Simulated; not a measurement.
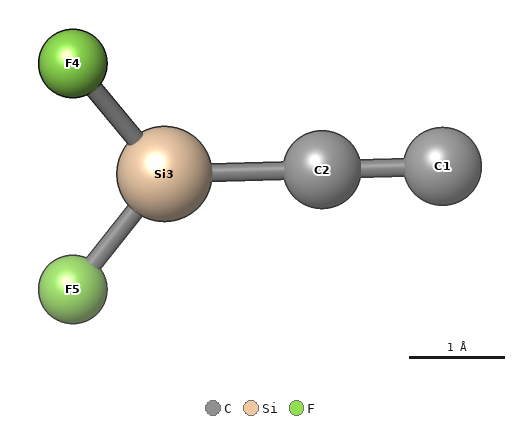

The structure (ball-and-stick view, seen at a tilt; atoms are numbered from 1 in the order of the input). Bond lengths as drawn: C–C 1.27 Å, C–Si 1.67 Å and F–Si 1.59 Å.

C2F2Si: single-point calculation

C2F2Si, computed with wB97M-V/def2-SVP, RKS.

The geometry was optimised with wB97X-V/def2-SVP.

**Input**
```yaml
crystal:
  periodic: [false, false, false]
  atoms:
    - {symbol: C, position_ang: [-0.491088, -2.460178, 0.615915]}
    - {symbol: C, position_ang: [-0.120796, -1.261103, 0.411778]}
    - {symbol: Si, position_ang: [0.366504, 0.308960, 0.146415]}
    - {symbol: F, position_ang: [1.397787, 0.830721, -0.943355]}
    - {symbol: F, position_ang: [-0.098507, 1.611399, 0.927947]}
basis:
  gaussian:
    orbitals: def2-SVP
hamiltonian:
  xc: {name: wB97M-V}
```

Launch command:
```bash
dft run in.yaml --threads 1 --pin off --max-ram 3480MiB --events-out events.jsonl --progress --plain --runs-dir runs
```

**Output**
```
Functional definition: wB97M-V
  name "wB97M-V"
  parameter omega = 0.3/bohr
  parameter cx = 0.15
  parameter cx01 = 1.007
  parameter cx10 = 0.259
  parameter css00 = 0.443
  parameter css04 = -1.437
  parameter css10 = -4.535
  parameter css20 = -3.390
  parameter css43 = 4.278
  parameter cos00 = 1.000
  parameter cos10 = 1.358
  parameter cos20 = 2.924
  parameter cos21 = -8.812
  parameter cos60 = -1.390
  parameter cos61 = 9.142
  parameter b = 6.0
  parameter c = 0.01
  gx(w, u) = 1 - cx + cx01*u + cx10*w
  gss(w, u) = css00 + css04*u^4 + css10*w + css20*w^2 + css43*w^4*u^3
  gos(w, u) = cos00 + cos10*w + (cos20 + cos21*u)*w^2 + (cos60 + cos61*u)*w^6
  exchange = spin_sum(e_x_unif_sr(omega)*gx(b97_w, b97_u_x)) + cx*exact_x_sr(omega) + exact_x_lr(omega)
  correlation = spin_sum(e_c_pw_mod_same_spin*gss(b97_w, b97_u_same))
      + integral(e_c_pw_mod_opposite_spin*gos(b97_w_opposite, b97_u_opposite)) + vv10(b, c)
714 factors; integrals over basis functions are off by at most 8.0e-4 eV
175 factors; integrals over basis functions are off by at most 1.8e-5 eV
mean field evaluation 1: about -15367.4314 eV, gradient 4.6e1 eV
mean field evaluation 2: about -15367.5725 eV, gradient 4.9e1 eV
mean field evaluation 4: about -15372.6454 eV, gradient 2.8e0 eV
mean field evaluation 8: about -15372.7068 eV, gradient 1.4e-1 eV
mean field evaluation 16: about -15372.7071 eV, gradient 1.7e-4 eV
mean field -15372.70706501 eV, -564.9365646442 hartree, gradient 6.4e-6 eV, S^2 0.000000; 0 other end points of the search recorded, 0 dependent functions left out
reference -15372.70709574 eV, -564.9365657732 hartree; 22, 22 occupied and 52, 52 virtual orbitals, 714 factors
Total energy: -15372.70709574 eV, -564.9365657732 hartree
```

**Summary**

| quantity | value |
| --- | --- |
| outcome | converged |
| total energy | −564.936566 hartree |
| basis functions | 74 |
| SCF solution under orbital rotations | stable |
| hardware | 1 thread of Arm Neoverse V1, 24 GiB of memory available, shared host |
| wall time | 7.8 s |
| peak memory | 0.16 GiB |
